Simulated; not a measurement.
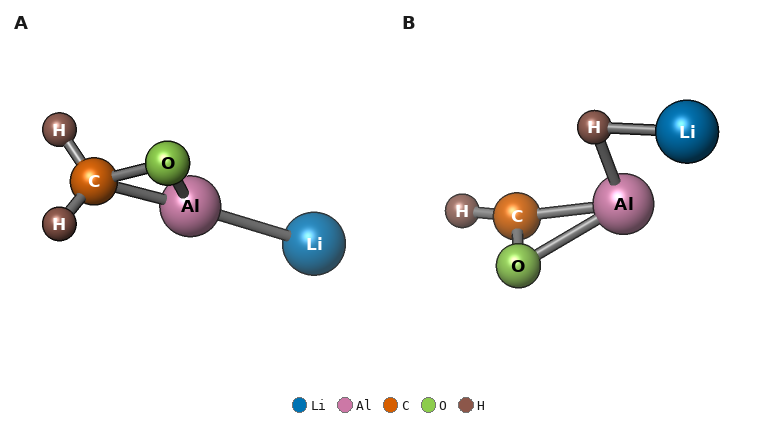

2 stationary structures of one formula. Geometries: PBE0-D4/def2-TZVP. Electronic energies: r2SCAN-D4/def2-TZVPP, without zero-point energy. No frequency run is at hand to confirm each as a minimum.

Rank them by energy, lowest first.

A is lowest (Cs); B lies 94.3 kJ/mol above it (C1).

Give E(B) − E(A) in kJ/mol at these levels too: r2SCAN-D4/def2-TZVPP; PBE-D4/def2-TZVPP; RHF-CCSD(T) (frozen core)/def2-TZVPP; B3LYP-D4/def2-TZVPP; PBE0-D4/def2-TZVPP; ωB97M-V/def2-TZVPP; PBE0-D4/def2-TZVP.

| level | E(B) − E(A) (kJ/mol) |
| --- | --- |
| r2SCAN-D4/def2-TZVPP | +94.3 |
| PBE-D4/def2-TZVPP | +89.1 |
| RHF-CCSD(T) (frozen core)/def2-TZVPP | +90.0 |
| B3LYP-D4/def2-TZVPP | +83.9 |
| PBE0-D4/def2-TZVPP | +94.4 |
| ωB97M-V/def2-TZVPP | +83.7 |
| PBE0-D4/def2-TZVP | +94.9 |

Time and hardware: 14 timed runs behind this (inputs of 6 atoms) needed 1.6 to 32 s of wall time each (median 3.4 s), on 2 threads of Arm Neoverse V1. The hosts were shared with other jobs. The program was a development build.
